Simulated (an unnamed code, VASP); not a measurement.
# In8GaN9 (random wurtzite alloy of GaN and InN) in two plane-wave programs, part 2 of 2

Aim: how closely do two programs agree when they are given the same cell, functional and k mesh?  The structure shown is frame 17 of the unnamed code's trajectory.

VASP 6.6.1 and the unnamed code.

So far: The starting structure; the unnamed code: dynamics, revPBE.

### 3. VASP: single point, revPBE

Level of this step: revPBE; plane waves and PAW (Ga_d, N, In_d) (VASP).

The same cell, functional, mesh and smearing now go to VASP, with its own data sets and cutoff.

Lines of VASP's logs that name or quote its potential files are left out.

The input, INCAR:

```
SYSTEM = In8GaN9
PREC = Accurate
ENCUT = 520
EDIFF = 1E-06
NELM = 120
ISMEAR = -1
SIGMA = 0.05
LREAL = Auto
ALGO = Normal
GGA = RE
NBANDS = 376
LORBIT = 11
LWAVE = .FALSE.
LCHARG = .FALSE.
ISIF = 2
LASPH = .TRUE.
GGA_COMPAT = .FALSE.
NCORE = 2
```

The input, POSCAR:

```
In8GaN9
1.0
   10.5162000000      0.0000000000      0.0000000000
   -5.2581000000      9.1073000000      0.0000000000
    0.0000000000      0.0000000000     11.2908000000
Ga N In
4 36 32
Direct
    0.0123474645      0.0035466055      0.0038084104
    0.9986340627      0.3325793594      0.9989194743
    0.1178843580      0.8870686153      0.7410103801
    0.7853140497      0.2305622962      0.2537552698
    0.0985288133      0.2202409056      0.0524497821
    0.0130351421      0.0028109319      0.3037517271
    0.1020104178      0.2196918955      0.5470205831
    0.0216798707      0.0043152197      0.8114216885
    0.1051211104      0.5404565568      0.0509352747
    0.9911705077      0.3415392048      0.3130513338
    0.1109687860      0.5570586233      0.5667711765
    0.0074569799      0.3402215805      0.8266199029
    0.1090967870      0.9038024442      0.0561076274
    0.0027401168      0.6696935425      0.3026092040
    0.1117055090      0.8808538206      0.5587115173
    0.0175439857      0.6884038079      0.8097123322
    0.4467420760      0.2161672504      0.0599603217
    0.3212472331      0.9931154129      0.3193042123
    0.4528895882      0.2385229431      0.5788606653
    0.3236110176      0.9941914728      0.8016792433
    0.4353128866      0.5585738913      0.0635207426
    0.3421930559      0.3327001416      0.3058419244
    0.4444517960      0.5414777157      0.5530786127
    0.3345633685      0.3503233670      0.8144064194
    0.4410059325      0.8899234680      0.0567807418
    0.3311851478      0.6690457106      0.3240425833
    0.4414155295      0.8868819518      0.5667446062
    0.3386426984      0.6665971254      0.8143887058
    0.7963623658      0.2369308137      0.0744854218
    0.6651281067      0.0170632350      0.3072147235
    0.7820242539      0.2295740779      0.5548676799
    0.6822426778      0.9941804926      0.8167003224
    0.7813422995      0.5514257793      0.0633524640
    0.6793724459      0.3197764431      0.3065416091
    0.7804229114      0.5535998595      0.5526977716
    0.6745342014      0.3288900113      0.8029900450
    0.7873182469      0.8931736080      0.0628653417
    0.6578217254      0.6627650346      0.2979239735
    0.7708584573      0.8797667805      0.5644861303
    0.6724888425      0.6667288878      0.8074449995
    0.1081414539      0.2232055604      0.2534187126
    0.9941873550      0.9920832739      0.4944999469
    0.1268513773      0.2142017942      0.7509919581
    0.1106439335      0.5617910907      0.2436851242
    0.0025801643      0.3439328890      0.5065451518
    0.1202350079      0.5647886860      0.7429411556
    0.0021071010      0.6689029679      0.0053494881
    0.1122496556      0.8796789389      0.2457664647
    0.9956212992      0.6584607952      0.4959081730
    0.3249669670      0.9966180976      0.9935788430
    0.4574837203      0.2289591866      0.2533921423
    0.3338325655      0.0168216705      0.5054291990
    0.4495685553      0.2351520209      0.7613809473
    0.3386425786      0.3349181426      0.9939419705
    0.4340043772      0.5558617812      0.2566780033
    0.3287773382      0.3144839854      0.4951642045
    0.4553935893      0.5604515059      0.7443493818
    0.3342871896      0.6617658362      0.0001417083
    0.4372328945      0.8985429271      0.2432688561
    0.3307356780      0.6582192307      0.5085644950
    0.4567699861      0.8921634293      0.7631965848
    0.6637440462      0.9969694641      0.9957133241
    0.6699954984      0.0017129116      0.5061908811
    0.7853962336      0.2095022674      0.7534718532
    0.6622900842      0.3298672493      0.9944202359
    0.7686625711      0.5503716799      0.2559783186
    0.6609368309      0.3218736618      0.4921617600
    0.7744416915      0.5546649391      0.7485563468
    0.6670901786      0.6696057009      0.0033390017
    0.7787270751      0.8891328934      0.2526304602
    0.6606774516      0.6569894480      0.4906029688
    0.7819666232      0.8768789872      0.7464750062
```

The input, KPOINTS:

```
Automatic mesh
0
Gamma
1 1 1
0 0 0
```

The projector-augmented-wave data sets are Ga_d, N and In_d (PBE family, release 64).

On the command line:

```bash
$ mpirun -np 8 vasp_gam
```

Numbers of over 12 decimals in the logs are rounded to 6 here.

Output:

```text
[banner, memory and clock lines left out]
running    8 mpi-ranks, on    1 nodes
[...]
|                                                                             |
|               ----> ADVICE to this user running VASP <----                  |
|                                                                             |
|     You enforced a specific xc type in the INCAR file but a different       |
|     [... a line on the potential file left out ...]
|     I HOPE YOU KNOW WHAT YOU ARE DOING!                                     |
|                                                                             |

 LDA part: xc-table for (Slater+PW92), standard interpolation
 POSCAR, INCAR and KPOINTS ok, starting setup
[...]
entering main loop
       N       E                     dE             d eps       ncg     rms          rms(c)
DAV:   1     0.147085386943E+05    0.14709E+05   -0.27180E+05   752   0.290E+03
DAV:   2     0.395479401701E+04   -0.10754E+05   -0.10430E+05   752   0.893E+02
DAV:   3     0.439473331399E+03   -0.35153E+04   -0.33403E+04   760   0.378E+02
DAV:   4    -0.355170475848E+03   -0.79464E+03   -0.75032E+03  1040   0.166E+02
[...]
DAV:  18    -0.354406723548E+03   -0.79132E-05   -0.43764E-05  1224   0.639E-02    0.149E-02
DAV:  19    -0.354406724600E+03   -0.10524E-05   -0.40442E-05   952   0.261E-02    0.698E-03
DAV:  20    -0.354406724534E+03    0.66197E-07   -0.40781E-06   672   0.970E-03
   1 F= -.35440672E+03 E0= -.35430635E+03  d E =-.200740E+00
```

Parts of OUTCAR (step 3):

```text
 POSITION                                       TOTAL-FORCE (eV/Angst)
 -----------------------------------------------------------------------------------
      0.11120      0.03230      0.04300        -1.799975      0.724383     -0.790162
      8.75310      3.02890     11.27860         0.040202     -0.437561      0.388262
     -3.42460      8.07880      8.36660        -0.444116      0.168864      0.327687
      7.04620      2.09980      2.86510         1.197724     -0.926767     -0.919223
     -0.12190      2.00580      0.59220         0.569109     -0.442618      0.065085
      0.12230      0.02560      3.42960        -1.064199     -0.734123      0.584158
     -0.08240      2.00080      6.17630         0.978537     -0.405596      1.191216
      0.20530      0.03930      9.16160        -0.007467     -2.260244      0.798054
     -1.73630      4.92210      0.57510        -0.061179      0.355112      0.378545
      8.62750      3.11050      3.53460         0.361709     -0.771844     -0.169215
     -1.76210      5.07330      6.39930        -0.063032      0.393794     -1.416962
     -1.71050      3.09850      9.33320         0.202592     -0.388170     -0.870142
     -3.60500      8.23120      0.63350         0.088846     -0.938948      0.403258
     -3.49250      6.09910      3.41670        -1.083046     -1.269544      0.842373
[...]
-----------------------------------------------------------------------------------
    total drift:                               -0.019964     -0.020875      0.093761

  FREE ENERGIE OF THE ION-ELECTRON SYSTEM (eV)
  ---------------------------------------------------
  free  energy   TOTEN  =      -354.4067245343 eV

  energy  without entropy=     -354.2059847306  energy(sigma->0) =     -354.30635463
```

The run ends at a pressure of 9.29 GPa, with forces up to 3.3 eV/Å.

### 4. Side by side

Known differences besides the PAW data sets themselves: the cutoff is 420 eV in the unnamed code and 520 eV in VASP (PREC = Accurate, projectors in real space); the unnamed code makes its cores anew for this functional, VASP keeps those of its PBE data sets. Total energies have different zeros and are not compared.

Forces on 10 of the 72 atoms, picked by the larger force of the two programs (eV/Å; atoms numbered as in POSCAR):

| atom | unnamed code x, y, z | VASP x, y, z |
| --- | --- | --- |
| Ga1 | -1.827, 0.742, -0.804 | -1.800, 0.724, -0.790 |
| N8 | -0.006, -2.251, 0.801 | -0.007, -2.260, 0.798 |
| N21 | 2.371, -0.980, 0.604 | 2.369, -0.973, 0.602 |
| In43 | -2.386, 0.975, -0.902 | -2.401, 0.969, -0.906 |
| In46 | -0.517, -0.492, 3.187 | -0.519, -0.493, 3.180 |
| In52 | 1.186, -1.370, 0.769 | 1.186, -1.365, 0.773 |
| In54 | -1.076, -0.241, 2.377 | -1.088, -0.242, 2.382 |
| In62 | 1.087, 1.219, 2.607 | 1.079, 1.238, 2.619 |
| In68 | 2.144, 0.044, -0.513 | 2.153, 0.046, -0.513 |
| In72 | 1.261, 1.848, 0.885 | 1.271, 1.836, 0.892 |

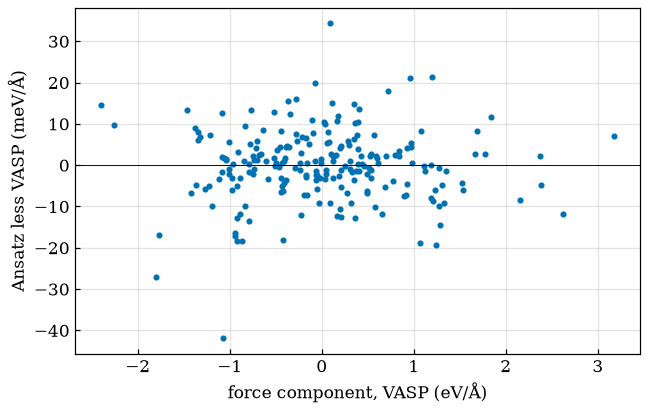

Difference of the force components against their size.

The forces differ by 8.8 meV/Å r.m.s., which is 1.0 % of the r.m.s. force of 0.88 eV/Å (both taken over all components).

### 5. What came out

* r.m.s. force difference (single point, revPBE): 1.00 % of the r.m.s. force

In words: The r.m.s. force difference is 1.00 % of the r.m.s. force (single point, revPBE), within the 3 % picked in this series as the mark of a large difference. 2 further runs on this material are not shown. Differences of this kind measure data sets and numerical settings, not the functional's error against experiment.

[Lines on the potential files, build, host, timing and source positions are cut from VASP's logs without a mark.]

[Logs are printed without paths, hosts, clocks, repeated set-up lines and the standing remarks that a program may print on its own settings, such as how far it seeks lower states.]

[Hosts, paths, dates, database ids (printed as entryN), source tags and the programs' standing remarks are cut or masked in the printed files.]
